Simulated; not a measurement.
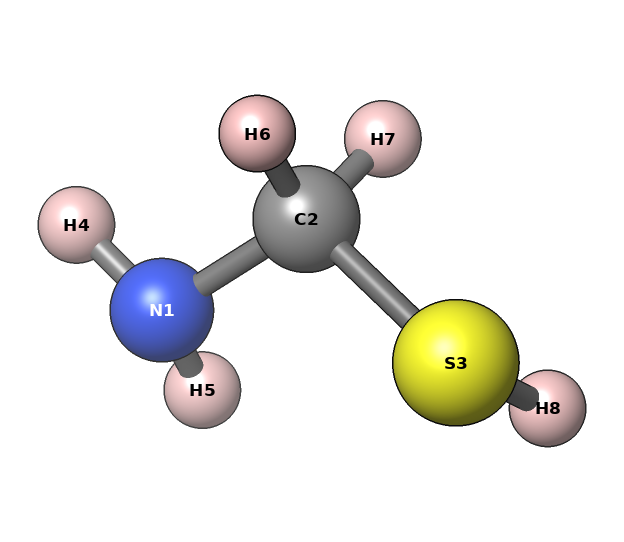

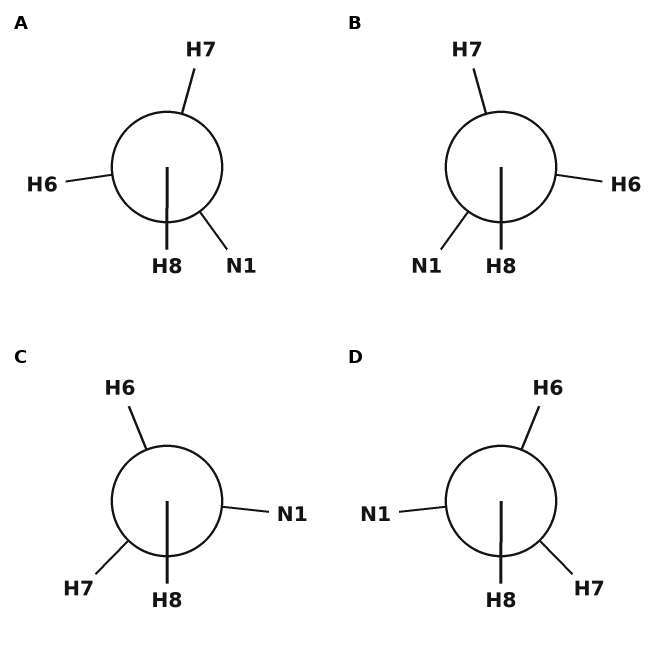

Depth is shown by fading: the farther an atom, the more it takes the colour of the background. Bonds that would overlap in a projection are set slightly apart. The computed structure is the end point of a PBE0-D4/def2-TZVP optimisation. No frequency run is at hand to confirm it as a minimum.

**Which Newman projection shows the view along S3–C2, with S3 in front?**

D. The torsion angle H8–S3–C2–N1 is 84°, about perpendicular.

Run time: the PBE0-D4/def2-TZVP relaxation behind this (8 atoms in its input) took 26 s on 2 threads of Arm Neoverse V1. The host was shared, so the time is rough. The program was a development build.
